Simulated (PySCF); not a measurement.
## Geometry relaxation of BH3O3 (charge +1) (part 1 of 4)

System: BH3O3, charge +1, multiplicity 2.
Method: HF/3-21G, UHF (PySCF 2.14.0).

The atoms were displaced at random from an optimised geometry. The geometry is that of the parent species in another charge or spin state. Figures and captions count atoms from 1; the log counts them from 0 in places.

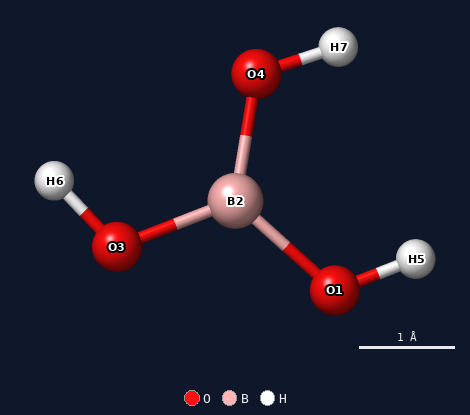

Fig. 1: The structure as given in the input (ball-and-stick view, seen on its broad side; atoms are numbered from 1 in the order of the input). Bond lengths as drawn: B–O 1.34 to 1.41 Å and H–O 0.92 to 0.96 Å.

### Results in brief

| quantity | value |
| --- | --- |
| outcome | converged |
| total energy | −249.449381 hartree |
| basis functions | 42 |
| ⟨S²⟩ | 0.755 |
| zero-point energy | 0.045587 hartree |
| wavenumbers, lowest and highest | 165 and 3945 cm⁻¹ |
| hardware | 1 thread of Arm Neoverse N1, 24 GiB of memory available, shared host |
| wall time | 22 s |
| peak memory | 0.14 GiB |

### Notes

The record of the run, not the program, notes: dipole of an ion depends on the origin.

### Input file (run.py)
```python
from pyscf import gto, scf, symm
from pyscf.hessian import thermo
from pyscf.geomopt.geometric_solver import kernel as optimise

molecule = gto.M(
    atom=[
    ('O', (-1.110338, 0.828092, 0.300563)),
    ('B', (-0.004410, -0.044275, 0.231492)),
    ('O', (0.496701, -0.480651, 1.399463)),
    ('O', (0.564444, -0.400828, -0.950719)),
    ('H', (-1.456592, 1.119462, -0.495607)),
    ('H', (1.279345, -1.022694, 1.273140)),
    ('H', (0.218335, -0.042573, -1.721389)),
],
    verbose=3,
    max_memory=1860,
    charge=1,
    spin=1,
    basis='3-21g',
)

hf = scf.UHF(molecule)
hf.conv_tol = 1e-10
hf = hf.newton()
converged, mol_eq = optimise(hf, maxsteps=80)
print('converged:', converged)
print(mol_eq.tostring())

hf.reset(mol_eq)
molecule = mol_eq
hf.kernel()
e_final = hf.e_tot
print('Final energy', e_final)
hess = hf.Hessian().kernel()
modes = thermo.harmonic_analysis(molecule, hess)
thermo.dump_normal_mode(molecule, modes)
symm.geom.TOLERANCE = 1e-3  # for the symmetry number
th = thermo.thermo(hf, modes['freq_au'], 298.15, 101325)
thermo.dump_thermo(molecule, th)
```

Run as:
```bash
OMP_NUM_THREADS=1 python run.py
```

### Log
```
#|     Arguments passed to driver run_optimizer():      |#
customengine              <pyscf.geomopt.geometric_solver.PySCFEngine object>
maxiter                   80
----------------------------------------------------------
Custom engine selected.
Bonds will be generated from interatomic distances less than 1.20 times sum of covalent radii
21 internal coordinates being used (instead of 21 Cartesians)
Internal coordinate system (atoms numbered from 1):
Distance 1-2
Distance 1-5
Distance 2-3
Distance 2-4
Distance 3-6
Distance 4-7
Angle 2-1-5
Angle 1-2-4
Angle 3-2-4
Angle 2-3-6
Angle 2-4-7
Out-of-Plane 2-1-3-4
Dihedral 5-1-2-3
Dihedral 5-1-2-4
Dihedral 1-2-3-6
Dihedral 4-2-3-6
Dihedral 1-2-4-7
Dihedral 3-2-4-7
Translation-X 1-7
Translation-Y 1-7
Translation-Z 1-7
Rotation-A 1-7
Rotation-B 1-7
Rotation-C 1-7
<class 'geometric.internal.Distance'> : 6
<class 'geometric.internal.Angle'> : 5
<class 'geometric.internal.OutOfPlane'> : 1
<class 'geometric.internal.Dihedral'> : 6
<class 'geometric.internal.TranslationX'> : 1
<class 'geometric.internal.TranslationY'> : 1
<class 'geometric.internal.TranslationZ'> : 1
<class 'geometric.internal.RotationA'> : 1
<class 'geometric.internal.RotationB'> : 1
<class 'geometric.internal.RotationC'> : 1
> ===== Optimization Info: ====
> Job type: Energy minimization
> Maximum number of optimization cycles: 80
> Initial / maximum trust radius (Angstrom): 0.100 / 0.300
> Convergence Criteria:
> Will converge when all 5 criteria are reached:
>  |Delta-E| < 1.00e-06
>  RMS-Grad  < 3.00e-04
>  Max-Grad  < 4.50e-04
>  RMS-Disp  < 1.20e-03
>  Max-Disp  < 1.80e-03
> === End Optimization Info ===

Geometry optimization cycle 1
Cartesian coordinates (Angstrom)
 Atom        New coordinates             dX        dY        dZ
   O  -1.110338   0.828092   0.300563    0.000000  0.000000  0.000000
   B  -0.004410  -0.044275   0.231492    0.000000  0.000000  0.000000
   O   0.496701  -0.480651   1.399463    0.000000  0.000000  0.000000
   O   0.564444  -0.400828  -0.950719    0.000000  0.000000  0.000000
   H  -1.456592   1.119462  -0.495607    0.000000  0.000000  0.000000
   H   1.279345  -1.022694   1.273140    0.000000  0.000000  0.000000
   H   0.218335  -0.042573  -1.721389    0.000000  0.000000  0.000000

WARN: Mole.unit (angstrom) is changed to Bohr

WARN: HOMO -0.479517453306296 >= LUMO -0.479517453306296

converged SCF energy = -249.391631771708  <S^2> = 0.76014315  2S+1 = 2.0101176
--------------- SecondOrderUHF_Scanner gradients ---------------
         x                y                z
0 O     0.0290442581    -0.0195037800    -0.0729272157
1 B    -0.1076475750     0.0822958978    -0.0207149483
2 O     0.0238418424    -0.0192920526     0.0187380564
3 O     0.0109199104    -0.0024432739    -0.0529719408
4 H     0.0500346559    -0.0408812090     0.0735129480
5 H    -0.0134607714     0.0118842144    -0.0121724832
6 H     0.0072676796    -0.0120597967     0.0665355835
----------------------------------------------
cycle 1: E = -249.391631772  dE = -249.392  norm(grad) = 0.210309
Step    0 : Gradient = 7.949e-02/1.371e-01 (rms/max) Energy = -249.3916317717
Hessian Eigenvalues: 2.30000e-02 2.30000e-02 2.30000e-02 ... 5.63704e-01 6.56802e-01 6.61817e-01

Geometry optimization cycle 2
Cartesian coordinates (Angstrom)
 Atom        New coordinates             dX        dY        dZ
   O  -1.116875   0.828775   0.349976   -0.006537  0.000683  0.049413
   B   0.045132  -0.078276   0.188853    0.049542 -0.034001 -0.042639
   O   0.482140  -0.468398   1.389884   -0.014561  0.012253 -0.009579
   O   0.592848  -0.418136  -1.008448    0.028404 -0.017308 -0.057729
   H  -1.572364   1.203430  -0.419366   -0.115772  0.083968  0.076241
   H   1.275953  -1.026678   1.380973   -0.003392 -0.003984  0.107833
   H   0.280652  -0.084184  -1.844929    0.062317 -0.041611 -0.123540
converged SCF energy = -249.420520740901  <S^2> = 0.75731181  2S+1 = 2.0072985
--------------- SecondOrderUHF_Scanner gradients ---------------
         x                y                z
0 O     0.0219275682    -0.0156569658    -0.0117122975
1 B    -0.0648352137     0.0475496061    -0.0053344024
2 O     0.0033776581    -0.0041695336     0.0181531293
3 O     0.0251166991    -0.0168385959    -0.0269645578
4 H     0.0205120950    -0.0162174273     0.0162821019
5 H    -0.0018001578     0.0034378753    -0.0111067204
6 H    -0.0042986490     0.0018950413     0.0206827469
----------------------------------------------
cycle 2: E = -249.420520741  dE = -0.028889  norm(grad) = 0.10437
Step    1 : Displace = 1.011e-01/1.621e-01 (rms/max) Trust = 1.000e-01 (=) Grad = 3.945e-02/8.058e-02 (rms/max) E (change) = -249.4205207409 (-2.889e-02) Quality = 0.982
Hessian Eigenvalues: 2.29999e-02 2.30000e-02 2.30004e-02 ... 5.63027e-01 6.57833e-01 7.16839e-01

Geometry optimization cycle 3
Cartesian coordinates (Angstrom)
 Atom        New coordinates             dX        dY        dZ
   O  -1.144318   0.851017   0.320337   -0.027443  0.022242 -0.029639
   B   0.112662  -0.081828   0.185338    0.067530 -0.003552 -0.003514
   O   0.537859  -0.492364   1.372478    0.055719 -0.023966 -0.017406
   O   0.571914  -0.385656  -1.024188   -0.020934  0.032480 -0.015740
   H  -1.693931   1.268765  -0.406407   -0.121567  0.065335  0.012959
   H   1.295082  -1.090053   1.507473    0.019129 -0.063375  0.126499
   H   0.308218  -0.113348  -1.918089    0.027566 -0.029164 -0.073160
converged SCF energy = -249.434377198991  <S^2> = 0.75582369  2S+1 = 2.0058152
--------------- SecondOrderUHF_Scanner gradients ---------------
         x                y                z
0 O     0.0116511104    -0.0101510982    -0.0005190150
1 B    -0.0278843911     0.0258887498    -0.0044793005
2 O     0.0063266435    -0.0063320409     0.0047519600
3 O     0.0123950783    -0.0121586378     0.0100501048
4 H    -0.0010162424     0.0013236550    -0.0041828452
5 H     0.0044076877    -0.0035441209    -0.0008693003
6 H    -0.0058798862     0.0049734930    -0.0047516037
----------------------------------------------
cycle 3: E = -249.434377199  dE = -0.0138565  norm(grad) = 0.0484457
Step    2 : Displace = 9.180e-02/1.425e-01 (rms/max) Trust = 1.414e-01 (+) Grad = 1.831e-02/3.831e-02 (rms/max) E (change) = -249.4343771990 (-1.386e-02) Quality = 1.151
Hessian Eigenvalues: 2.29712e-02 2.30000e-02 2.30364e-02 ... 5.74610e-01 6.57403e-01 7.37747e-01

Geometry optimization cycle 4
Cartesian coordinates (Angstrom)
 Atom        New coordinates             dX        dY        dZ
   O  -1.104874   0.825111   0.368405    0.039444 -0.025906  0.048067
   B   0.174471  -0.134071   0.107818    0.061810 -0.052243 -0.077521
   O   0.501200  -0.459404   1.334896   -0.036658  0.032960 -0.037582
   O   0.577600  -0.385058  -1.118969    0.005686  0.000598 -0.094782
   H  -1.734556   1.289120  -0.263124   -0.040625  0.020355  0.143282
   H   1.216784  -1.036820   1.635671   -0.078298  0.053233  0.128199
   H   0.356859  -0.142345  -2.027753    0.048641 -0.028997 -0.109664
converged SCF energy = -249.437385552797  <S^2> = 0.75576567  2S+1 = 2.0057574
--------------- SecondOrderUHF_Scanner gradients ---------------
         x                y                z
0 O     0.0149139416    -0.0132339302     0.0114965373
1 B    -0.0040544157     0.0047583229     0.0004275228
2 O    -0.0093208670     0.0074570023    -0.0033894576
3 O     0.0055759051    -0.0052623082     0.0005666860
4 H    -0.0049999300     0.0045132966    -0.0050581442
5 H     0.0003077576    -0.0004509003    -0.0002617711
6 H    -0.0024223916     0.0022185170    -0.0037813732
----------------------------------------------
cycle 4: E = -249.437385553  dE = -0.00300835  norm(grad) = 0.0296392
Step    3 : Displace = 1.154e-01/1.615e-01 (rms/max) Trust = 2.000e-01 (+) Grad = 1.120e-02/2.302e-02 (rms/max) E (change) = -249.4373855528 (-3.008e-03) Quality = 0.705
Hessian Eigenvalues: 2.28604e-02 2.30004e-02 2.30355e-02 ... 6.51323e-01 6.85688e-01 7.73745e-01

Geometry optimization cycle 5
Cartesian coordinates (Angstrom)
 Atom        New coordinates             dX        dY        dZ
   O  -1.126285   0.850405   0.341688   -0.021411  0.025295 -0.026717
   B   0.161111  -0.145613   0.135464   -0.013361 -0.011542  0.027646
   O   0.528265  -0.486120   1.348238    0.027065 -0.026717  0.013341
   O   0.553748  -0.371094  -1.097187   -0.023852  0.013964  0.021783
   H  -1.740963   1.299322  -0.309649   -0.006407  0.010202 -0.046524
   H   1.257340  -1.054155   1.627920    0.040556 -0.017336 -0.007751
   H   0.354269  -0.136212  -2.009531   -0.002589  0.006133  0.018222
converged SCF energy = -249.438788777144  <S^2> = 0.75554397  2S+1 = 2.0055363
--------------- SecondOrderUHF_Scanner gradients ---------------
         x                y                z
0 O     0.0066702222    -0.0059878695     0.0025246675
1 B    -0.0053601444     0.0020568149     0.0024727384
2 O     0.0012055497     0.0000947843     0.0005453684
3 O     0.0029663319    -0.0020190006     0.0001351430
4 H    -0.0036163223     0.0037365753    -0.0032061307
5 H    -0.0007086990     0.0007965602    -0.0004530909
6 H    -0.0011569381     0.0013221355    -0.0020186956
----------------------------------------------
cycle 5: E = -249.438788777  dE = -0.00140322  norm(grad) = 0.0136482
Step    4 : Displace = 3.861e-02/4.718e-02 (rms/max) Trust = 2.000e-01 (=) Grad = 5.159e-03/9.312e-03 (rms/max) E (change) = -249.4387887771 (-1.403e-03) Quality = 1.085
Hessian Eigenvalues: 2.22319e-02 2.29985e-02 2.30586e-02 ... 6.52367e-01 6.84580e-01 7.47963e-01

Geometry optimization cycle 6
Cartesian coordinates (Angstrom)
 Atom        New coordinates             dX        dY        dZ
   O  -1.127635   0.864471   0.341739   -0.001349  0.014065  0.000051
   B   0.174999  -0.134785   0.136489    0.013888  0.010827  0.001026
   O   0.534886  -0.487222   1.346992    0.006621 -0.001102 -0.001245
   O   0.547508  -0.360841  -1.097954   -0.006239  0.010253 -0.000768
   H  -1.752978   1.285383  -0.310528   -0.012015 -0.013939 -0.000880
   H   1.251213  -1.068591   1.634152   -0.006127 -0.014436  0.006232
   H   0.359491  -0.141881  -2.013947    0.005221 -0.005669 -0.004416
converged SCF energy = -249.439039385803  <S^2> = 0.75545189  2S+1 = 2.0054445
--------------- SecondOrderUHF_Scanner gradients ---------------
         x                y                z
0 O     0.0014787195    -0.0034393349    -0.0004378025
1 B    -0.0013379201     0.0024428531     0.0011276234
2 O     0.0011229088    -0.0005331144     0.0000675597
3 O     0.0006765224    -0.0012416156     0.0001245692
4 H    -0.0010614610     0.0022385508    -0.0007815014
5 H    -0.0002867480     0.0000956113     0.0000186804
6 H    -0.0005920218     0.0004370497    -0.0001191287
----------------------------------------------
cycle 6: E = -249.439039386  dE = -0.000250609  norm(grad) = 0.00584781
Step    5 : Displace = 1.405e-02/1.756e-02 (rms/max) Trust = 2.828e-01 (+) Grad = 2.210e-03/3.769e-03 (rms/max) E (change) = -249.4390393858 (-2.506e-04) Quality = 1.376
Hessian Eigenvalues: 1.32449e-02 2.30003e-02 2.31230e-02 ... 6.40426e-01 6.95040e-01 7.92134e-01

Geometry optimization cycle 7
Cartesian coordinates (Angstrom)
 Atom        New coordinates             dX        dY        dZ
   O  -1.119928   0.890605   0.347468    0.007707  0.026135  0.005729
   B   0.183396  -0.133777   0.133262    0.008397  0.001008 -0.003228
   O   0.536476  -0.488757   1.343559    0.001590 -0.001535 -0.003433
   O   0.538785  -0.351197  -1.103122   -0.008723  0.009644 -0.005168
   H  -1.768721   1.262619  -0.303045   -0.015743 -0.022764  0.007484
   H   1.243458  -1.075812   1.643451   -0.007755 -0.007221  0.009299
   H   0.374019  -0.147149  -2.024630    0.014529 -0.005268 -0.010684
converged SCF energy = -249.439271505103  <S^2> = 0.75536644  2S+1 = 2.0053593
--------------- SecondOrderUHF_Scanner gradients ---------------
         x                y                z
0 O    -0.0044368185    -0.0005524547    -0.0022659564
1 B     0.0017219951     0.0003743614    -0.0004198207
2 O     0.0007064005     0.0000812422    -0.0006136367
3 O    -0.0006114606    -0.0002145016    -0.0002797067
4 H     0.0024876444     0.0008578426     0.0017296403
5 H     0.0001884698    -0.0002985528     0.0004230520
6 H    -0.0000562306    -0.0002479371     0.0014264281
----------------------------------------------
cycle 7: E = -249.439271505  dE = -0.000232119  norm(grad) = 0.00648891
Step    6 : Displace = 1.859e-02/2.981e-02 (rms/max) Trust = 3.000e-01 (+) Grad = 2.453e-03/5.012e-03 (rms/max) E (change) = -249.4392715051 (-2.321e-04) Quality = 1.579
Hessian Eigenvalues: 2.98278e-03 2.30119e-02 2.31126e-02 ... 6.62839e-01 7.52289e-01 8.84728e-01

Geometry optimization cycle 8
Cartesian coordinates (Angstrom)
 Atom        New coordinates             dX        dY        dZ
   O  -1.075494   0.988717   0.348848    0.044434  0.098111  0.001381
   B   0.211513  -0.119295   0.118655    0.028118  0.014482 -0.014606
   O   0.533032  -0.486212   1.330959   -0.003443  0.002545 -0.012600
   O   0.521386  -0.323505  -1.121026   -0.017399  0.027692 -0.017905
   H  -1.832253   1.164830  -0.246522   -0.063532 -0.097790  0.056523
   H   1.201657  -1.101248   1.662777   -0.041802 -0.025437  0.019326
   H   0.427643  -0.166753  -2.056748    0.053624 -0.019604 -0.032118
converged SCF energy = -249.43995910326  <S^2> = 0.75519817  2S+1 = 2.0051914
--------------- SecondOrderUHF_Scanner gradients ---------------
         x                y                z
0 O    -0.0198059221     0.0054976739    -0.0035239046
1 B     0.0080923837    -0.0048003820    -0.0045335497
2 O    -0.0000466550     0.0014811408    -0.0022194880
3 O    -0.0016854777     0.0011810058    -0.0013459409
4 H     0.0125163833    -0.0007079993     0.0058017620
5 H     0.0007274948    -0.0011316797     0.0010105550
6 H     0.0002017928    -0.0015197596     0.0048105663
----------------------------------------------
cycle 8: E = -249.439959103  dE = -0.000687598  norm(grad) = 0.0278624
Step    7 : Displace = 7.353e-02/1.211e-01 (rms/max) Trust = 3.000e-01 (=) Grad = 1.053e-02/2.085e-02 (rms/max) E (change) = -249.4399591033 (-6.876e-04) Quality = 1.673
Hessian Eigenvalues: 7.77288e-04 2.30160e-02 2.31725e-02 ... 6.69436e-01 7.63718e-01 1.28922e+00
```
